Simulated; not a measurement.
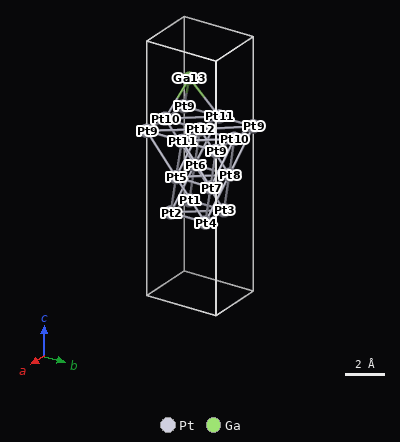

Figure 1. The input geometry (ball-and-stick view of the cell of the calculation, with the vacuum cut short, seen slightly off an axis; atoms are numbered from 1 in the order of the input). Near neighbours in the crystal (not all of them lie inside the picture): Pt has 9 Pt at 2.76 to 2.78 Å; Pt has 12 Pt at 2.76 to 2.81 Å; Pt has 1 Ga at 2.49 Å and 9 Pt at 2.73 to 2.82 Å; Ga has 3 Pt at 2.49 Å.

# Run report: GaPt$_{12}$, molecular dynamics (part 1 of 5)

GaPt$_{12}$ (slab, 13 atoms in the cell), computed with DFT PBEsol, scalar-relativistic, plane waves, PAW, no spin polarisation.

The input holds or restrains some coordinates. It belongs to a series of runs on one base structure; here: dynamics from the start. Figures and captions count atoms from 1; the log counts them from 0 in places.

**The input**
```yaml
crystal:
  lattice:
    - [5.543717, 0.0, 0.0]
    - [2.771859, 4.801, 0.0]
    - [0.0, 0.0, 16.526426]
  atoms:
    - { symbol: Pt, position: [0.1666667, 0.1666667, 0.0605092] }
    - { symbol: Pt, position: [0.6666667, 0.1666667, 0.0605092] }
    - { symbol: Pt, position: [0.1666667, 0.6666667, 0.0605092] }
    - { symbol: Pt, position: [0.6666667, 0.6666667, 0.0605092] }
    - { symbol: Pt, position: [-0.16655332, 0.3331932, 0.19763556] }
    - { symbol: Pt, position: [0.33311966, 0.3331933, 0.1976348] }
    - { symbol: Pt, position: [-0.16678779, 0.83330514, 0.19651235] }
    - { symbol: Pt, position: [0.3331208, 0.83351761, 0.19763681] }
    - { symbol: Pt, position: [-0.0028041, -0.00270891, 0.33686868] }
    - { symbol: Pt, position: [0.50509902, -0.00268013, 0.33687731] }
    - { symbol: Pt, position: [-0.00279135, 0.5052257, 0.33687075] }
    - { symbol: Pt, position: [0.49983526, 0.49994327, 0.33487414] }
    - { symbol: Ga, position: [0.1663201, 0.16663526, 0.45104626] }
basis:
  ecutwfc: 420.0
kpoints:
  mp_grid: { grid: [3, 3, 1] }
hamiltonian:
  xc: pbesol
scf:
  occupations: { method: fermi_dirac, width: 0.15 }
  lower_state_search: "off"
md:
  timestep: 3
  n_steps: 280
  ensemble: nve
  temperature: 1800.0
  initial_velocities: maxwell_boltzmann
  seed: 654109
  constraints: [{ sites: [0, 1, 2, 3] }]
```

Run as:
```bash
dft run input.yaml --threads 4 --pin off --max-ram 10240MiB --backend cpu --events-out ev --progress --plain --runs-dir out
```

**Output**
```
Warning: md: disabling space-group detection — thermal motion breaks the input geometry's symmetry, so no spatial operation reduces the k-mesh or symmetrises the density; time reversal is kept, so that k and −k are solved as one point where they differ and the mesh holds both, and exact exchange and, on two spinor components, a DFT+U term hold to it where the run has them: on two components no moment then forms, and a state that bears one, which a typed moment (crystal.atoms[].spin; refused beside efield: under a hybrid functional) reaches, can lie lower, under hf by electronvolts; crystal.symmetry.detect: false (a key that needs symmetry detection or time reversal refuses this as the deck is read) with time_reversal: false beside it drops time reversal too
band count auto-derived: 141 (N_el = 229.0; filled up to band 115; 138 by the electrons, moments and atoms)
Engine: dft, x86_64-unknown-linux-gnu
Pseudopotentials: kind: paw
Pseudopotential: Pt, paw, valence charge 18, recommended cutoff 420 eV (normal), Pt.paw
Pseudopotential: Ga, paw, valence charge 13, recommended cutoff 420 eV (normal), Ga.paw
Functional definition: PBEsol
  exchange = pbesol_x
  correlation = pbesol_c
Crystal: 13 atoms, lattice volume = 439.857 Å³
Basis set: ecut = 420 eV, 8635 PW (Γ), exchange–correlation on 80×80×240 points (8 copies of the dense FFT grid, shifted against one another)
Bands: 141, of which v1, the nominal top of the filled ones, is band 115 counted from 1 (114 counted from 0)
Symmetry: 1 space group operations
k-points: 5 of 9 (time reversal used)
Non-local potential: Pt, projectors of the file, l = 0: 3, l = 1: 2, l = 2: 2, l = 3: 1
Non-local potential: Ga, projectors of the file, l = 0: 2, l = 1: 2, l = 2: 3, l = 3: 1
PAW form: soft (Blöchl's): semilocal exchange-correlation on the pseudo side does not see the compensation charge
PAW frozen core: Pt, regenerated for the run's functional, and the local potential with it (the file was generated under x = pbe(κ = 0.804, μ = 0.2195149727645171), c = pbe(β = 0.06672455060314922))
PAW frozen core: Ga, regenerated for the run's functional, and the local potential with it (the file was generated under x = pbe(κ = 0.804, μ = 0.2195149727645171), c = pbe(β = 0.06672455060314922))
PAW one-centre angular grid: Pt, 590 points (default); XC on 64 Gauss nodes
PAW one-centre angular grid: Ga, 590 points (default); XC on 64 Gauss nodes
Initial density: superposition of atomic densities (neutral atoms: chi_scale 0, normalization atom), corrected by the library's trained network
Initial wavefunctions: pseudopotential atomic-orbital guess
Functional: x = pbesol(κ = 0.804, μ = 0.12345679012345678), c = pbesol(β = 0.046)
SCF iter   1: F=—  HF=-152345.489099 eV  |F-HF|=—  |Δ(HF+E_count)|=         —  Δρ=9.92e-3  dr2=2.06e0  ethr=1.77e-3  ⟨swp⟩=7.6  Hψ=2996  notcnv=0  defer=26
preconditioner: auto → LDOS  [metal: Δε(μ)=0.078 eV  Ē_g=8.593 eV  σ=0.150 eV  W_gap=0.13  n_scr=108 (ndim 8)  ℏωp=20.4 eV  f_vac=0.478  D(μ)=16.68/eV (n_scr^D=126)  β→1.0]
SCF iter   2: F=—  HF=-152345.414068 eV  |F-HF|=—  |Δ(HF+E_count)|=   7.50e-2  Δρ=5.04e-3  dr2=1.94e-1  ethr=8.99e-4  ⟨swp⟩=2.0  Hψ=862  notcnv=0  defer=33
SCF iter   3: F=—  HF=-152345.402093 eV  |F-HF|=—  |Δ(HF+E_count)|=   1.20e-2  Δρ=2.48e-3  dr2=9.36e-2  ethr=8.47e-5  ⟨swp⟩=2.0  Hψ=1090  notcnv=0  defer=33
SCF iter   4: F=—  HF=-152345.393071 eV  |F-HF|=—  |Δ(HF+E_count)|=   9.02e-3  Δρ=9.57e-4  dr2=6.25e-3  ethr=4.09e-5  ⟨swp⟩=2.0  Hψ=1001  notcnv=0  defer=33
SCF iter   5: F=—  HF=-152345.392279 eV  |F-HF|=—  |Δ(HF+E_count)|=   7.92e-4  Δρ=4.02e-4  dr2=3.31e-3  ethr=2.73e-6  ⟨swp⟩=2.4  Hψ=1030  notcnv=0  defer=33
SCF iter   6: F=—  HF=-152345.392112 eV  |F-HF|=—  |Δ(HF+E_count)|=   1.68e-4  Δρ=2.03e-4  dr2=8.19e-4  ethr=1.45e-6  ⟨swp⟩=1.8  Hψ=866  notcnv=0  defer=33
SCF iter   7: F=—  HF=-152345.392072 eV  |F-HF|=—  |Δ(HF+E_count)|=   3.99e-5  Δρ=9.50e-5  dr2=1.30e-4  ethr=3.58e-7  ⟨swp⟩=2.0  Hψ=749  notcnv=0  defer=33
SCF iter   8: F=—  HF=-152345.392061 eV  |F-HF|=—  |Δ(HF+E_count)|=   1.11e-5  Δρ=3.30e-5  dr2=7.60e-6  ethr=5.66e-8  ⟨swp⟩=1.8  Hψ=940  notcnv=0  defer=33
SCF iter   9: F=—  HF=-152345.392328 eV  |F-HF|=—  |Δ(HF+E_count)|=   2.67e-4  Δρ=1.24e-5  dr2=1.64e-6  ethr=3.32e-9  ⟨swp⟩=2.0  Hψ=1028  notcnv=0  defer=33
SCF iter  10: F=—  HF=-152345.392328 eV  |F-HF|=—  |Δ(HF+E_count)|=   1.01e-7  Δρ=6.73e-6  dr2=4.09e-7  ethr=7.17e-10  ⟨swp⟩=2.2  Hψ=1059  notcnv=0  defer=33
SCF iter  11: F=—  HF=-152345.392328 eV  |F-HF|=—  |Δ(HF+E_count)|=   1.14e-8  Δρ=3.59e-6  dr2=1.09e-7  ethr=1.79e-10  ⟨swp⟩=2.0  Hψ=1006  notcnv=0  defer=33
SCF iter  12: F=—  HF=-152345.392328 eV  |F-HF|=—  |Δ(HF+E_count)|=   1.03e-8  Δρ=1.09e-6  dr2=1.30e-8  ethr=4.75e-11  ⟨swp⟩=2.0  Hψ=1020  notcnv=0  defer=33
SCF iter  13: F=-152345.392328 eV  HF=-152345.392328 eV  |F-HF|=1.16e-9  |Δ(HF+E_count)|=  9.90e-10  Δρ=5.59e-7  dr2=2.69e-9  ethr=5.68e-12  ⟨swp⟩=5.0  Hψ=2321  notcnv=0
SCF 1 converged in 13 iterations: F = -152345.392328 eV  dr2 = 2.69e-9
  greatest PAW one-centre occupation: 1.000 electrons in one spin orbital (limit 2), on the Pt atom at site 5 (counted from 0), in its partial waves of l = 0
md step     0: t =     0.00 fs  T =  1800.0 K  F+E_penalty+E_count = -152345.39232775 eV  E_kin = 2.094012 eV  conserved = -152343.29831576 eV  (13 SCF iters)
Initial density: handed on by an earlier stage of this run
Initial wavefunctions: those handed on with the density
iter 1 solved again at ethr=4.28e-6 eV; its pass at ethr=3.10e-3 eV (dr2=9.79e-3 eV) is discarded
SCF iter   1: F=—  HF=-152345.382612 eV  |F-HF|=—  |Δ(HF+E_count)|=         —  Δρ=1.48e-3  dr2=8.89e-3  ethr=4.28e-6  ⟨swp⟩=2.6  Hψ=3702  notcnv=0
preconditioner: auto → LDOS  [metal: Δε(μ)=0.082 eV  Ē_g=8.645 eV  σ=0.150 eV  W_gap=0.14  n_scr=108 (ndim 8)  ℏωp=20.4 eV  f_vac=0.478  D(μ)=17.49/eV (n_scr^D=152)  β→1.0]
SCF iter   2: F=—  HF=-152345.381913 eV  |F-HF|=—  |Δ(HF+E_count)|=   6.99e-4  Δρ=4.50e-4  dr2=1.42e-3  ethr=3.88e-6  ⟨swp⟩=2.0  Hψ=1014  notcnv=0
SCF iter   3: F=—  HF=-152345.381671 eV  |F-HF|=—  |Δ(HF+E_count)|=   2.42e-4  Δρ=2.26e-4  dr2=7.76e-4  ethr=6.22e-7  ⟨swp⟩=2.2  Hψ=1235  notcnv=0
SCF iter   4: F=—  HF=-152345.381551 eV  |F-HF|=—  |Δ(HF+E_count)|=   1.20e-4  Δρ=1.11e-4  dr2=1.34e-4  ethr=3.39e-7  ⟨swp⟩=2.6  Hψ=1013  notcnv=0
SCF iter   5: F=—  HF=-152345.381565 eV  |F-HF|=—  |Δ(HF+E_count)|=   1.47e-5  Δρ=3.97e-5  dr2=2.93e-5  ethr=5.86e-8  ⟨swp⟩=2.0  Hψ=1015  notcnv=0
SCF iter   6: F=—  HF=-152345.381553 eV  |F-HF|=—  |Δ(HF+E_count)|=   1.26e-5  Δρ=1.51e-5  dr2=2.26e-6  ethr=1.28e-8  ⟨swp⟩=2.0  Hψ=1003  notcnv=0
SCF iter   7: F=—  HF=-152345.381818 eV  |F-HF|=—  |Δ(HF+E_count)|=   2.65e-4  Δρ=6.91e-6  dr2=3.55e-7  ethr=9.87e-10  ⟨swp⟩=2.2  Hψ=1055  notcnv=0
SCF iter   8: F=—  HF=-152345.381818 eV  |F-HF|=—  |Δ(HF+E_count)|=   2.38e-8  Δρ=2.64e-6  dr2=8.57e-8  ethr=1.55e-10  ⟨swp⟩=2.0  Hψ=1006  notcnv=0
SCF iter   9: F=—  HF=-152345.381818 eV  |F-HF|=—  |Δ(HF+E_count)|=   6.43e-9  Δρ=1.34e-6  dr2=1.56e-8  ethr=3.74e-11  ⟨swp⟩=2.6  Hψ=1003  notcnv=0
SCF iter  10: F=-152345.381818 eV  HF=-152345.381818 eV  |F-HF|=9.90e-10  |Δ(HF+E_count)|=  8.73e-10  Δρ=3.62e-7  dr2=1.85e-9  ethr=5.68e-12  ⟨swp⟩=4.0  Hψ=2106  notcnv=0
SCF 2 converged in 10 iterations: F = -152345.381818 eV  dr2 = 1.85e-9
md step     1: t =     3.00 fs  T =  1791.0 K  F+E_penalty+E_count = -152345.38181767 eV  E_kin = 2.083545 eV  conserved = -152343.29827316 eV  (10 SCF iters)
[... from here on the SCF iterations and repeated set-up lines of each step are left out, up to the last step ...]
md step     2: t =     6.00 fs  T =  1764.5 K  F+E_penalty+E_count = -152345.35090276 eV  E_kin = 2.052706 eV  conserved = -152343.29819692 eV  (9 SCF iters)
md step     3: t =     9.00 fs  T =  1721.4 K  F+E_penalty+E_count = -152345.30070055 eV  E_kin = 2.002610 eV  conserved = -152343.29809039 eV  (9 SCF iters)
md step     4: t =    12.00 fs  T =  1663.2 K  F+E_penalty+E_count = -152345.23281198 eV  E_kin = 1.934854 eV  conserved = -152343.29795770 eV  (9 SCF iters)
md step     5: t =    15.00 fs  T =  1591.5 K  F+E_penalty+E_count = -152345.14925454 eV  E_kin = 1.851451 eV  conserved = -152343.29780396 eV  (6 SCF iters)
md step     6: t =    18.00 fs  T =  1508.4 K  F+E_penalty+E_count = -152345.05238183 eV  E_kin = 1.754747 eV  conserved = -152343.29763529 eV  (4 SCF iters)
md step     7: t =    21.00 fs  T =  1416.0 K  F+E_penalty+E_count = -152344.94479039 eV  E_kin = 1.647332 eV  conserved = -152343.29745860 eV  (4 SCF iters)
md step     8: t =    24.00 fs  T =  1316.8 K  F+E_penalty+E_count = -152344.82921998 eV  E_kin = 1.531940 eV  conserved = -152343.29728044 eV  (4 SCF iters)
md step     9: t =    27.00 fs  T =  1213.2 K  F+E_penalty+E_count = -152344.70845882 eV  E_kin = 1.411353 eV  conserved = -152343.29710609 eV  (4 SCF iters)
md step    10: t =    30.00 fs  T =  1107.4 K  F+E_penalty+E_count = -152344.58526661 eV  E_kin = 1.288328 eV  conserved = -152343.29693873 eV  (10 SCF iters)
md step    11: t =    33.00 fs  T =  1001.9 K  F+E_penalty+E_count = -152344.46232177 eV  E_kin = 1.165542 eV  conserved = -152343.29677969 eV  (5 SCF iters)
md step    12: t =    36.00 fs  T =   898.8 K  F+E_penalty+E_count = -152344.34218933 eV  E_kin = 1.045559 eV  conserved = -152343.29662989 eV  (4 SCF iters)
md step    13: t =    39.00 fs  T =   800.1 K  F+E_penalty+E_count = -152344.22729775 eV  E_kin = 0.930807 eV  conserved = -152343.29649046 eV  (4 SCF iters)
md step    14: t =    42.00 fs  T =   707.9 K  F+E_penalty+E_count = -152344.11991173 eV  E_kin = 0.823548 eV  conserved = -152343.29636330 eV  (3 SCF iters)
md step    15: t =    45.00 fs  T =   623.9 K  F+E_penalty+E_count = -152344.02209373 eV  E_kin = 0.725842 eV  conserved = -152343.29625151 eV  (3 SCF iters)
md step    16: t =    48.00 fs  T =   549.7 K  F+E_penalty+E_count = -152343.93565436 eV  E_kin = 0.639496 eV  conserved = -152343.29615833 eV  (3 SCF iters)
md step    17: t =    51.00 fs  T =   486.5 K  F+E_penalty+E_count = -152343.86209775 eV  E_kin = 0.566011 eV  conserved = -152343.29608703 eV  (4 SCF iters)
md step    18: t =    54.00 fs  T =   435.4 K  F+E_penalty+E_count = -152343.80257007 eV  E_kin = 0.506530 eV  conserved = -152343.29604055 eV  (3 SCF iters)
md step    19: t =    57.00 fs  T =   397.0 K  F+E_penalty+E_count = -152343.75781849 eV  E_kin = 0.461798 eV  conserved = -152343.29602052 eV  (3 SCF iters)
md step    20: t =    60.00 fs  T =   371.5 K  F+E_penalty+E_count = -152343.72816600 eV  E_kin = 0.432139 eV  conserved = -152343.29602735 eV  (8 SCF iters)
md step    21: t =    63.00 fs  T =   358.8 K  F+E_penalty+E_count = -152343.71350538 eV  E_kin = 0.417445 eV  conserved = -152343.29606033 eV  (4 SCF iters)
md step    22: t =    66.00 fs  T =   358.6 K  F+E_penalty+E_count = -152343.71331255 eV  E_kin = 0.417195 eV  conserved = -152343.29611750 eV  (4 SCF iters)
md step    23: t =    69.00 fs  T =   370.0 K  F+E_penalty+E_count = -152343.72667834 eV  E_kin = 0.430483 eV  conserved = -152343.29619576 eV  (3 SCF iters)
md step    24: t =    72.00 fs  T =   392.0 K  F+E_penalty+E_count = -152343.75235549 eV  E_kin = 0.456064 eV  conserved = -152343.29629148 eV  (3 SCF iters)
md step    25: t =    75.00 fs  T =   423.3 K  F+E_penalty+E_count = -152343.78881707 eV  E_kin = 0.492416 eV  conserved = -152343.29640072 eV  (3 SCF iters)
md step    26: t =    78.00 fs  T =   462.3 K  F+E_penalty+E_count = -152343.83432222 eV  E_kin = 0.537803 eV  conserved = -152343.29651925 eV  (3 SCF iters)
md step    27: t =    81.00 fs  T =   507.5 K  F+E_penalty+E_count = -152343.88698524 eV  E_kin = 0.590343 eV  conserved = -152343.29664270 eV  (3 SCF iters)
md step    28: t =    84.00 fs  T =   557.1 K  F+E_penalty+E_count = -152343.94484451 eV  E_kin = 0.648078 eV  conserved = -152343.29676682 eV  (3 SCF iters)
md step    29: t =    87.00 fs  T =   609.5 K  F+E_penalty+E_count = -152344.00592898 eV  E_kin = 0.709041 eV  conserved = -152343.29688781 eV  (3 SCF iters)
md step    30: t =    90.00 fs  T =   663.0 K  F+E_penalty+E_count = -152344.06832037 eV  E_kin = 0.771318 eV  conserved = -152343.29700242 eV  (9 SCF iters)
md step    31: t =    93.00 fs  T =   716.1 K  F+E_penalty+E_count = -152344.13021080 eV  E_kin = 0.833103 eV  conserved = -152343.29710736 eV  (4 SCF iters)
md step    32: t =    96.00 fs  T =   767.4 K  F+E_penalty+E_count = -152344.18995518 eV  E_kin = 0.892756 eV  conserved = -152343.29719953 eV  (3 SCF iters)
md step    33: t =    99.00 fs  T =   815.6 K  F+E_penalty+E_count = -152344.24611808 eV  E_kin = 0.948842 eV  conserved = -152343.29727657 eV  (4 SCF iters)
md step    34: t =   102.00 fs  T =   859.7 K  F+E_penalty+E_count = -152344.29751483 eV  E_kin = 1.000178 eV  conserved = -152343.29733634 eV  (3 SCF iters)
md step    35: t =   105.00 fs  T =   899.0 K  F+E_penalty+E_count = -152344.34324573 eV  E_kin = 1.045869 eV  conserved = -152343.29737720 eV  (4 SCF iters)
md step    36: t =   108.00 fs  T =   932.9 K  F+E_penalty+E_count = -152344.38272203 eV  E_kin = 1.085324 eV  conserved = -152343.29739825 eV  (4 SCF iters)
md step    37: t =   111.00 fs  T =   961.3 K  F+E_penalty+E_count = -152344.41568230 eV  E_kin = 1.118283 eV  conserved = -152343.29739898 eV  (4 SCF iters)
md step    38: t =   114.00 fs  T =   984.1 K  F+E_penalty+E_count = -152344.44219781 eV  E_kin = 1.144818 eV  conserved = -152343.29737962 eV  (4 SCF iters)
md step    39: t =   117.00 fs  T =  1001.7 K  F+E_penalty+E_count = -152344.46266593 eV  E_kin = 1.165325 eV  conserved = -152343.29734127 eV  (4 SCF iters)
md step    40: t =   120.00 fs  T =  1014.8 K  F+E_penalty+E_count = -152344.47779042 eV  E_kin = 1.180504 eV  conserved = -152343.29728595 eV  (9 SCF iters)
md step    41: t =   123.00 fs  T =  1024.1 K  F+E_penalty+E_count = -152344.48854768 eV  E_kin = 1.191331 eV  conserved = -152343.29721640 eV  (4 SCF iters)
md step    42: t =   126.00 fs  T =  1030.7 K  F+E_penalty+E_count = -152344.49613700 eV  E_kin = 1.199001 eV  conserved = -152343.29713635 eV  (4 SCF iters)
md step    43: t =   129.00 fs  T =  1035.7 K  F+E_penalty+E_count = -152344.50191397 eV  E_kin = 1.204863 eV  conserved = -152343.29705111 eV  (3 SCF iters)
md step    44: t =   132.00 fs  T =  1040.4 K  F+E_penalty+E_count = -152344.50730600 eV  E_kin = 1.210339 eV  conserved = -152343.29696675 eV  (3 SCF iters)
md step    45: t =   135.00 fs  T =  1046.0 K  F+E_penalty+E_count = -152344.51371234 eV  E_kin = 1.216822 eV  conserved = -152343.29689017 eV  (3 SCF iters)
md step    46: t =   138.00 fs  T =  1053.5 K  F+E_penalty+E_count = -152344.52239330 eV  E_kin = 1.225565 eV  conserved = -152343.29682850 eV  (3 SCF iters)
md step    47: t =   141.00 fs  T =  1063.8 K  F+E_penalty+E_count = -152344.53435783 eV  E_kin = 1.237569 eV  conserved = -152343.29678842 eV  (3 SCF iters)
md step    48: t =   144.00 fs  T =  1077.5 K  F+E_penalty+E_count = -152344.55026050 eV  E_kin = 1.253485 eV  conserved = -152343.29677532 eV  (4 SCF iters)
md step    49: t =   147.00 fs  T =  1094.7 K  F+E_penalty+E_count = -152344.57032095 eV  E_kin = 1.273529 eV  conserved = -152343.29679237 eV  (3 SCF iters)
md step    50: t =   150.00 fs  T =  1115.3 K  F+E_penalty+E_count = -152344.59427674 eV  E_kin = 1.297437 eV  conserved = -152343.29683999 eV  (9 SCF iters)
md step    51: t =   153.00 fs  T =  1138.5 K  F+E_penalty+E_count = -152344.62137768 eV  E_kin = 1.324462 eV  conserved = -152343.29691557 eV  (4 SCF iters)
md step    52: t =   156.00 fs  T =  1163.4 K  F+E_penalty+E_count = -152344.65042440 eV  E_kin = 1.353410 eV  conserved = -152343.29701396 eV  (4 SCF iters)
md step    53: t =   159.00 fs  T =  1188.6 K  F+E_penalty+E_count = -152344.67984823 eV  E_kin = 1.382720 eV  conserved = -152343.29712807 eV  (4 SCF iters)
md step    54: t =   162.00 fs  T =  1212.5 K  F+E_penalty+E_count = -152344.70782391 eV  E_kin = 1.410575 eV  conserved = -152343.29724923 eV  (3 SCF iters)
md step    55: t =   165.00 fs  T =  1233.5 K  F+E_penalty+E_count = -152344.73240327 eV  E_kin = 1.435035 eV  conserved = -152343.29736818 eV  (4 SCF iters)
md step    56: t =   168.00 fs  T =  1250.0 K  F+E_penalty+E_count = -152344.75165642 eV  E_kin = 1.454180 eV  conserved = -152343.29747644 eV  (4 SCF iters)
md step    57: t =   171.00 fs  T =  1260.4 K  F+E_penalty+E_count = -152344.76380726 eV  E_kin = 1.466241 eV  conserved = -152343.29756654 eV  (4 SCF iters)
md step    58: t =   174.00 fs  T =  1263.4 K  F+E_penalty+E_count = -152344.76735250 eV  E_kin = 1.469720 eV  conserved = -152343.29763257 eV  (3 SCF iters)
md step    59: t =   177.00 fs  T =  1258.0 K  F+E_penalty+E_count = -152344.76115670 eV  E_kin = 1.463486 eV  conserved = -152343.29767047 eV  (3 SCF iters)
md step    60: t =   180.00 fs  T =  1243.7 K  F+E_penalty+E_count = -152344.74451944 eV  E_kin = 1.446841 eV  conserved = -152343.29767806 eV  (9 SCF iters)
```

Run time: the PBEsol dynamics run behind this (13 atoms in its input) took 16 min of wall time on 4 threads of Intel Xeon 6975P-C (Granite Rapids), with a peak memory of 1.8 GiB. The host was shared with other jobs. The program was a development build.
